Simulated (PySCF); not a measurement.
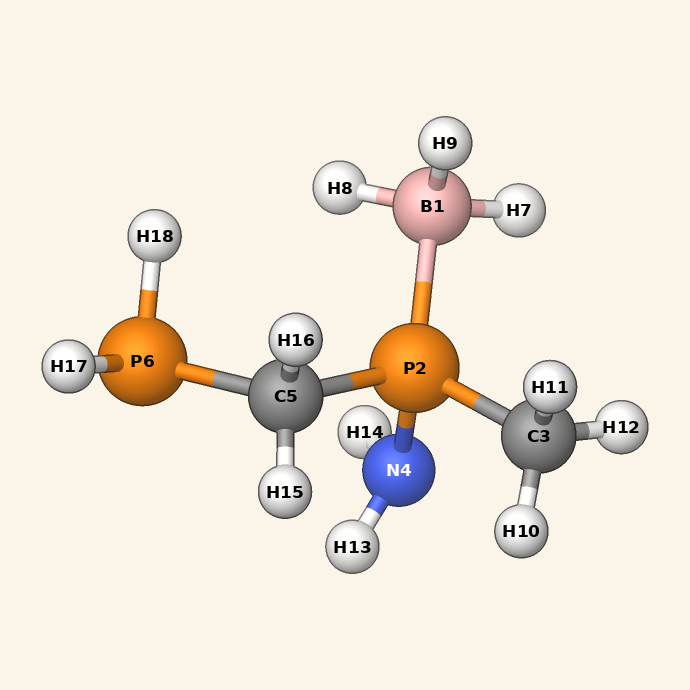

The computed structure is the end point of a GFN2-xTB optimisation. No frequency run is at hand to confirm it as a minimum. Method: B3LYP/pcJ-1 indirect spin-spin coupling, non-relativistic, gas phase (PySCF 2.14.0). Isotopes: 11B, 13C, 1H, 15N, 31P.

Give the spin–spin coupling constants of these pairs, with the number of bonds between them: P2/C5, P2/N4, P6/H18, P6/H17, P2/H12, P2/H15, C3/N4, B1/H14, B1/H13, N4/P6.

```tsv
pair	bonds apart	J (Hz)
P2, C5	1	7.6
P2, N4	1	34.4
P6, H18	1	213.5
P6, H17	1	190.5
P2, H12	2	−6.6
P2, H15	2	−11.3
C3, N4	2	−5.9
B1, H14	3	0.8
B1, H13	3	1.9
N4, P6	3	1.0
```

The geometry is semi-empirical. Around B, P such bond lengths and angles can be off by a tenth of an ångström or more and by several degrees, and values that hang on the shape move with them.

Run time: the B3LYP/pcJ-1 indirect spin-spin coupling run behind this (18 atoms in its input) needed 5 min of wall time on one thread (processor not recorded).
